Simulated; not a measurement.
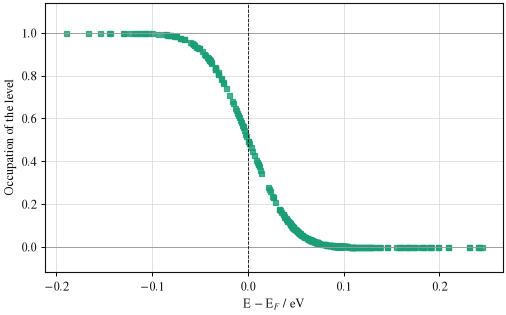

Occupations of the one-electron levels of the k mesh against their energy, from a run on ErSe, space group Fm-3m (No. 225), 2 atoms in the cell, with the program.

**Which smearing scheme was used (Fermi-Dirac, Gaussian, Methfessel-Paxton or cold), and about what width?**

Gaussian smearing with a width of 0.05 eV. The occupations stay between 0 and 1 and die off fast, as an error function; the slope at the Fermi level is 1/(√π × width).

The run behind this (2 atoms in its input) took 56 s of wall time on 2 threads of Arm Neoverse V2, with a peak memory of 0.59 GiB. The host was shared with other jobs. The program was a development build.
